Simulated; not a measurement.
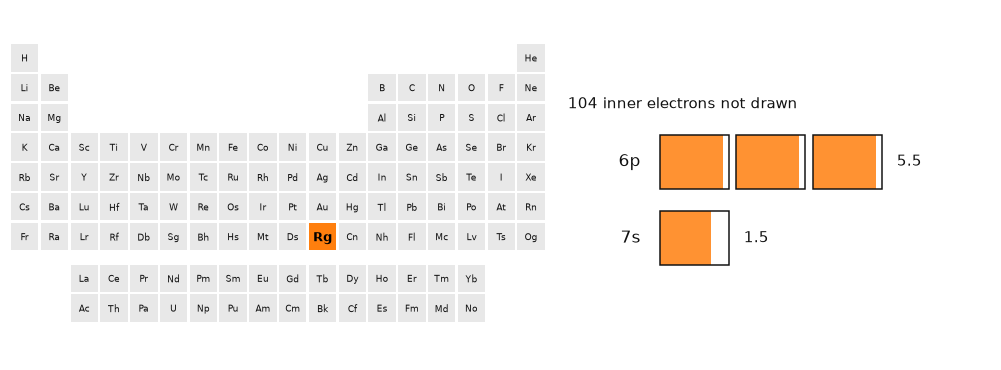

*Left, the place of roentgenium in the periodic table; right, the outer shells as the input fills them: a box for each of the 2l + 1 orbitals, shaded by the share of the shell that is filled, with the electron count at the right.*

**Atomic calculation for Rg**

System: the neutral roentgenium atom in the configuration [Xe] 4f14 5d10 5f14 6s2 6p5.5 6d10 7s1.5 (6p: 3 up, 2.5 down, 7s: 1 up, 0.5 down).
Method: scalar-relativistic Kohn-Sham, BLYP, spin-polarised, spherical densities, point nucleus (the in-house radial solver).

### Summary

| quantity | value |
| --- | --- |
| outcome | converged |
| total energy | −45924.9301 hartree |
| kinetic energy | 61415.4404 hartree |
| electron–nucleus energy | −123037.9131 hartree |
| Hartree energy | 16372.0788 hartree |
| exchange–correlation energy | −674.536177 hartree |
| radius at density 0.001 e/bohr³ | 4.36 bohr |
| SCF iterations | 15 |
| hardware | 1 CPU thread, shared host |

### Input
```
Z 111
configuration [Hg] 5f14 6p5.5 6d10 7s1.5
relativity scalar-relativistic
functional b88,lyp
spin polarised
nucleus point
c 137.035999084
```

Energies in input and log are in hartree, lengths in bohr.

### The program's output
```
1s      1   1.0000       -6944.41793954
2s      1   1.0000       -1407.74884359
2p      1   3.0000       -1055.79313466
3s      1   1.0000        -375.86337233
3p      1   3.0000        -282.07140225
3d      1   5.0000        -225.77706355
4s      1   1.0000        -106.58752827
4p      1   3.0000         -76.32499505
4d      1   5.0000         -54.90354677
4f      1   7.0000         -34.85766866
5s      1   1.0000         -27.24953138
5p      1   3.0000         -17.23769673
5d      1   5.0000          -9.48218401
5f      1   7.0000          -2.38374639
6s      1   1.0000          -4.75213621
6p      1   3.0000          -2.11669197
6d      1   5.0000          -0.26422538
7s      1   1.0000          -0.32700632
1s      2   1.0000       -6944.41606303
2s      2   1.0000       -1407.74773090
2p      2   3.0000       -1055.79173227
3s      2   1.0000        -375.86226041
3p      2   3.0000        -282.07030203
3d      2   5.0000        -225.77596740
4s      2   1.0000        -106.58587621
4p      2   3.0000         -76.32330484
4d      2   5.0000         -54.90174104
4f      2   7.0000         -34.85595396
5s      2   1.0000         -27.24624141
5p      2   3.0000         -17.23467660
5d      2   5.0000          -9.47831249
5f      2   7.0000          -2.37690108
6s      2   1.0000          -4.73886178
6p      2   2.5000          -2.10090650
6d      2   5.0000          -0.25018183
7s      2   0.5000          -0.31617687
Etot -45924.93005055706
Ekin 61415.44042957864
Encl -123037.91310595695
Eh 16372.07880327068
Exc -674.5361774494249
err 2.6045309307281817e-09
it 15
```

### Orbitals

```tsv
orbital	occupation	energy (eV)	⟨r⟩ (bohr)	outer maximum (bohr)
1s up	1	−188967.2	0.009892	0.00533
1s down	1	−188967.2	0.009892	0.00533
2s up	1	−38306.8	0.04162	0.0347
2s down	1	−38306.8	0.04162	0.0347
2p up	3	−28729.6	0.04205	0.0322
2p down	3	−28729.6	0.04205	0.0322
3s up	1	−10227.8	0.1088	0.100
3s down	1	−10227.7	0.1088	0.100
3p up	3	−7675.6	0.1187	0.109
3p down	3	−7675.5	0.1187	0.109
3d up	5	−6143.7	0.1095	0.0905
3d down	5	−6143.7	0.1095	0.0905
4s up	1	−2900.4	0.2322	0.223
4s down	1	−2900.3	0.2322	0.223
4p up	3	−2076.9	0.2612	0.250
4p down	3	−2076.9	0.2612	0.250
4d up	5	−1494.0	0.2698	0.253
4d down	5	−1494.0	0.2698	0.253
4f up	7	−948.525	0.2564	0.213
4f down	7	−948.479	0.2564	0.213
5s up	1	−741.498	0.4594	0.445
5s down	1	−741.408	0.4594	0.445
5p up	3	−469.062	0.5332	0.511
5p down	3	−468.979	0.5331	0.511
5d up	5	−258.023	0.6028	0.563
5d down	5	−257.918	0.6026	0.562
6s up	1	−129.312	0.9449	0.886
6s down	1	−128.951	0.9445	0.886
5f up	7	−64.865	0.7295	0.626
5f down	7	−64.679	0.7289	0.626
6p up	3	−57.598	1.194	1.08
6p down	2.5	−57.169	1.194	1.08
7s up	1	−8.898	2.527	2.12
7s down	0.5	−8.604	2.541	2.12
6d up	5	−7.190	1.823	1.43
6d down	5	−6.808	1.831	1.43
```

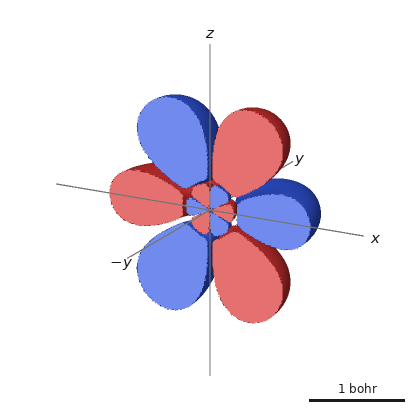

*One occupied orbital of down spin is shown. The surface of constant |ψ| that holds about 90 % of the electron is drawn, red where ψ is positive and blue where it is negative, with the half in front of the xz plane cut away and the cut face painted. The radial function comes from the spherical calculation and is multiplied by a real spherical harmonic; the overall sign is chosen so that the largest lobe of P(r) is positive; at the scalar-relativistic level it is the large component.*

It is 5f(xz²) of down spin. It has the nodal plane yz and two cones about z and 1 radial node, at r = 0.306 bohr. The outermost maximum of P² lies at 0.626 bohr, ⟨r⟩ = 0.729 bohr, 90 % of the charge lies within 1.10 bohr, and the eigenvalue is −64.7 eV, with 7 electrons in the shell for this spin.

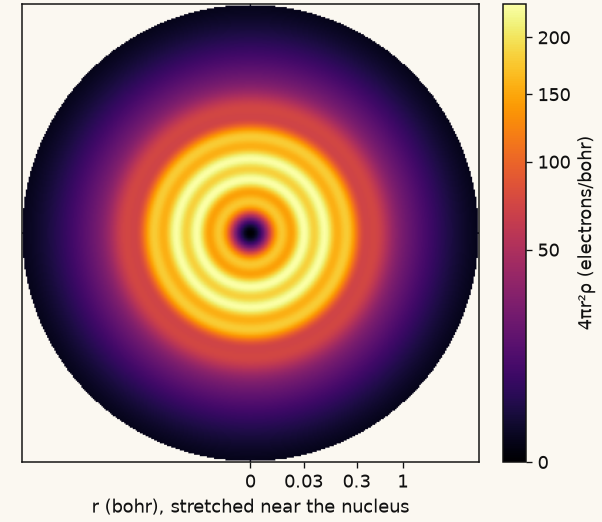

*The radial density 4πr²ρ as a disc about the nucleus, with the radius drawn as r to the power 0.3.*

There are 5 maxima, at r = 0.00530, 0.0313, 0.0914, 0.215 and 0.498 bohr, parted by minima at 0.0124, 0.0561, 0.156 and 0.411 bohr, inside which lie 1.8, 10.5, 30.2 and 62.7 electrons. The outermost maximum rises little above the minimum before it. The configuration has 7 principal shells, so not every shell has a maximum of its own.

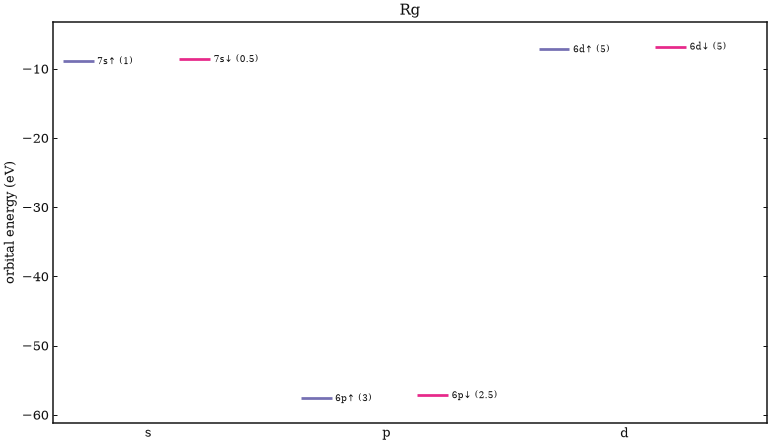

*The outer levels are drawn by angular momentum (occupations in brackets, up spins at the left of each column and down spins at the right).*

The highest occupied level is 6d down at −6.81 eV. From the top down the occupied levels run 6d down (−6.81 eV), 6d up (−7.19 eV), 7s down (−8.60 eV), 7s up (−8.90 eV), 6p down (−57.2 eV), 6p up (−57.6 eV). The largest exchange splitting (down less up) among the shells drawn in both spins is that of 6p, 0.430 eV. The open 6p and 7s shells lie under a filled one.

Time and hardware: the run behind this needed 0.43 s of wall time on one thread (processor not recorded).
